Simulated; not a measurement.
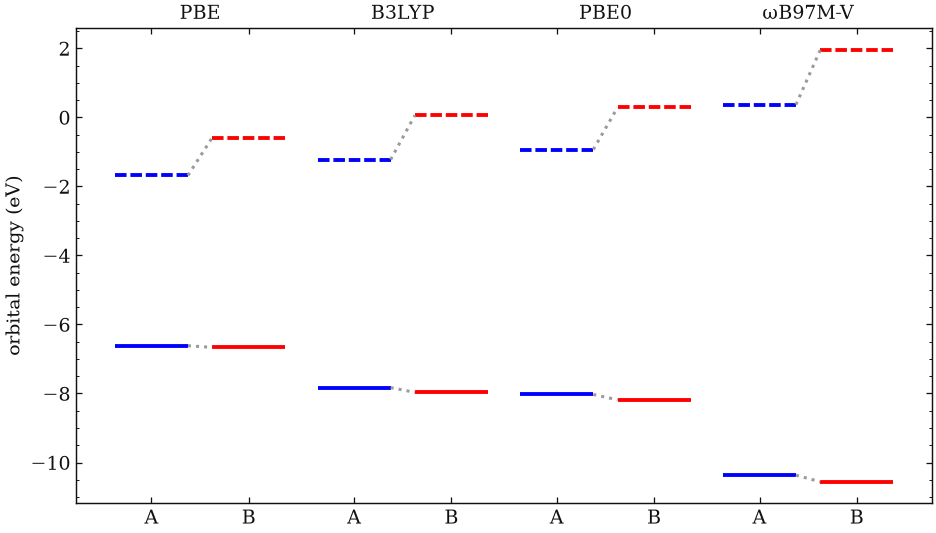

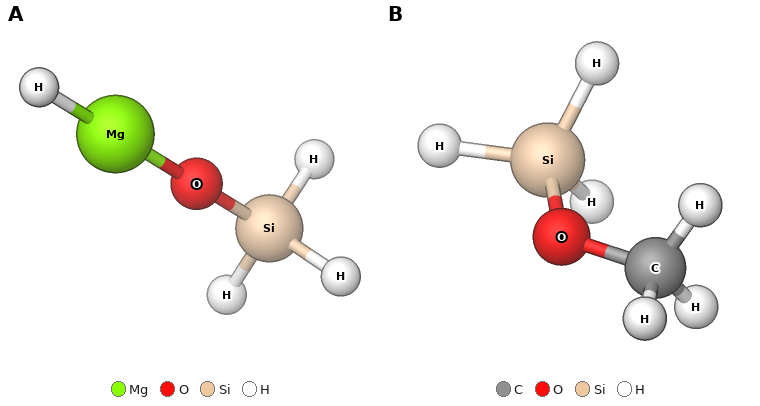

One change: A, MgSiH₄O (SMILES [MgH][O][SiH3]), becomes B, CH₆OSi (SMILES CO[SiH3]). MgH on O is replaced by CH₃. HOMO (solid) and LUMO (dashed) computed in def2-TZVPP at PBE0-D4/def2-TZVP geometries, both minima by their frequencies, gas phase. Empty levels above zero depend strongly on the basis.

Q: What does the change do to HOMO and LUMO?

A: PBE: the HOMO falls by 0.05 eV, the LUMO rises by 1.10 eV, and the separation goes from 4.94 to 6.08 eV. B3LYP: the HOMO falls by 0.14 eV, the LUMO rises by 1.28 eV, and the separation goes from 6.61 to 8.03 eV. PBE0: the HOMO falls by 0.16 eV, the LUMO rises by 1.22 eV, and the separation goes from 7.10 to 8.48 eV. ωB97M-V: the HOMO falls by 0.19 eV, the LUMO rises by 1.58 eV, and the separation goes from 10.74 to 12.51 eV.

Q: Do the functionals agree on the effect?

A: They agree on the direction for both levels; the HOMO shift lies between −0.19 and −0.05 eV and the LUMO shift between 1.10 and 1.58 eV, while the separations themselves differ by up to 6.4 eV between functionals.
